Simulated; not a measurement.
# Distances in 71SiO₂–17CaO–12Al₂O₃ (mol %) glass

A 71SiO₂–17CaO–12Al₂O₃ (mol %) glass at 2.72 g/cm³. 74 atoms were held at 4000 K as a melt, then quenched to 300 K at 500 K/ps, with the pair potential of Pedone and co-workers (2006). After that the atoms were relaxed with LDA in the fixed cell. At this density LDA finds a pressure of −3.5 GPa: the cell would rather shrink. g(r) compares the number of pairs at each distance with that of a uniform spread of atoms, here smoothed by 0.09 Å. Other pairs aren't drawn.

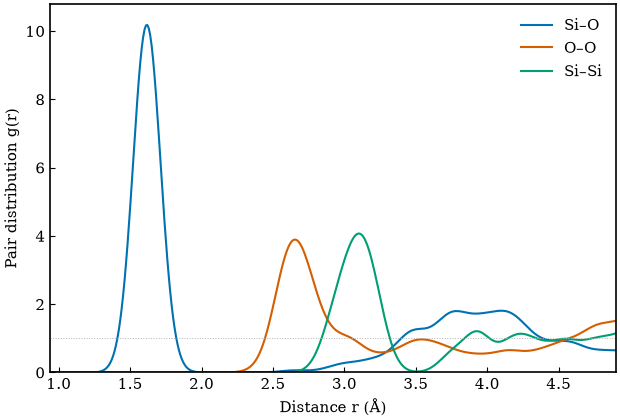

The Si–O bonds average 1.63 Å, with a spread of 0.03 Å, and no Si–O pair lies between 1.73 and 2.65 Å, so neighbours can be counted without a choice of cutoff: every Si atom has four. The first O–O peak is at 2.65 Å, 1.63 times the bond length; in a regular tetrahedron the edge is 1.63 times the distance from the centre to a corner. The curves end at 4.9 Å, half the width of the periodic box.

Values given without a source come from calculations.

Run time: 29 s on 4 threads of Intel Xeon Platinum 8488C (Sapphire Rapids), shared host (relaxation of atoms, LDA, Ca4Al6Si17O47, 74 atoms, k-mesh 1×1×1, cutoff 420 eV).
